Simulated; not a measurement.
**Hf2C3: one candidate structure**

Aim: relax Hf2C3 from this start, tetradymite type (R-3m, No. 166), and see where it ends.

Computed with an electronic-structure code (DFT PBE, scalar-relativistic, plane waves, PAW, unless a step's input says otherwise).

### 1 Starting point

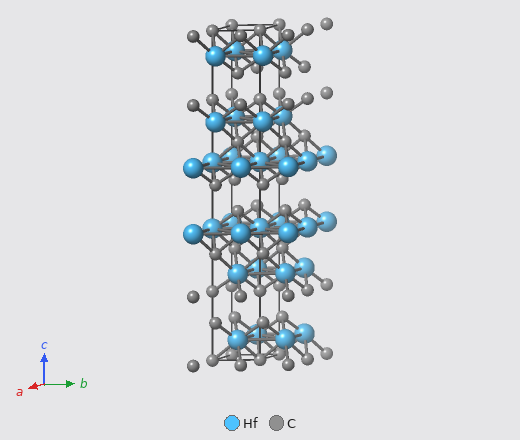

The starting structure, seen slightly off an axis (hafnium blue, carbon grey). 2×2×1 cells are drawn. Atoms on the faces are drawn again on the opposite ones. The cell drawn here is the conventional one.

As a file:

```cif
data_structure
_symmetry_space_group_name_H-M 'R-3m:H'
_symmetry_Int_Tables_number 166
_cell_length_a 3.1497
_cell_length_b 3.1497
_cell_length_c 21.9004
_cell_angle_alpha 90.000
_cell_angle_beta 90.000
_cell_angle_gamma 120.000
_cell_volume 188.15
loop_
_atom_site_label
_atom_site_type_symbol
_atom_site_symmetry_multiplicity
_atom_site_Wyckoff_symbol
_atom_site_fract_x
_atom_site_fract_y
_atom_site_fract_z
_atom_site_occupancy
Hf1 Hf 6 c 0.33333 0.66667 0.06667 1
C1 C 3 a 0.00000 0.00000 0.00000 1
C2 C 6 c 0.00000 0.00000 0.20950 1
```

### 2 Probe: one point at the start

input.yaml

```yaml
crystal:
  lattice:
    - [1.5748262181, 0.9092263409, 7.3001183602]
    - [-1.5748262181, 0.9092263409, 7.3001183602]
    - [0.0, -1.8184526818, 7.3001183602]
  atoms:
    - { symbol: Hf, position: [0.4, 0.4, 0.4] }
    - { symbol: Hf, position: [0.6, 0.6, 0.6] }
    - { symbol: C, position: [0.0, 0.0, 0.0] }
    - { symbol: C, position: [0.2095, 0.2095, 0.2095] }
    - { symbol: C, position: [0.7905, 0.7905, 0.7905] }
basis:
  ecutwfc: 420
kpoints:
  mp_grid: { grid: [6, 6, 6] }
hamiltonian:
  xc: pbe
scf:
  occupations: { method: gaussian, width: 0.1 }
  lower_state_search: "off"
output:
  forces: true
  stress: true
  eigenvalues: true
```

The run is started by

```console
$ dft run input.yaml --threads 1 --pin off --max-ram 2560MiB --backend cpu --events-out ev --progress --plain --runs-dir out
```

Standard output (excerpt; [...] marks lines left out):

```text
Warning: RAYON_NUM_THREADS=1 ignored (pool sized by the plan → 1); use --threads N
[...]
Pseudopotentials: kind: paw
Pseudopotential: Hf, paw, valence charge 26, recommended cutoff 420 eV (normal), Hf.paw
Pseudopotential: C, paw, valence charge 4, recommended cutoff 420 eV (normal), C.paw
Functional definition: PBE
[...]
Crystal: 5 atoms, lattice volume = 62.717 Å³
Basis set: ecut = 420 eV, 1219 PW (Γ), FFT grids on a1−a3, a2−a3, a3, exchange–correlation on 48×48×108 points (8 copies of the dense FFT grid, shifted against one another)
Bands: 39, of which v1, the nominal top of the filled ones, is band 32 counted from 1 (31 counted from 0)
Symmetry: 12 space group operations
[...]
SCF converged after 8 iterations
Free energy (F): -32190.959656 eV
[...]
E sigma→0 (E₀):  -32190.945369 eV
Entropy (-TS):   -0.028575 eV (-5.715 meV/atom)
Fermi energy:    16.539859 eV
[...]
--- Forces (eV/Å), atoms counted from 1 ---
  atom   1  Hf     0.00000000     0.00000000    -0.11122438
  atom   2  Hf     0.00000000    -0.00000000     0.11122438
  atom   3  C     -0.00000000     0.00000000     0.00000000
  atom   4  C      0.00000000     0.00000000    -0.55310936
  atom   5  C      0.00000000    -0.00000000     0.55310936
[...]
--- Stress (GPa, compression-positive) ---
       19.681873       0.000000       0.000000
        0.000000      19.681873      -0.000000
        0.000000      -0.000000     -18.917848
  P = ⅓ Tr σ = 6.8153 GPa (68.153 kbar)
--- Band table (eV; the first three rows and the last of 32) ---
[...]
```

Wall time 3.4 s (1 thread of Arm Neoverse V2, shared host); peak memory 0.36 GiB.

From the probe: pressure 6.8 GPa, largest force 0.55 eV/Å, gap on this mesh none (metal). With stress or forces this large, a rough relaxation on a coarse mesh goes ahead of the careful one.

(Continued in part 2 of 4.)
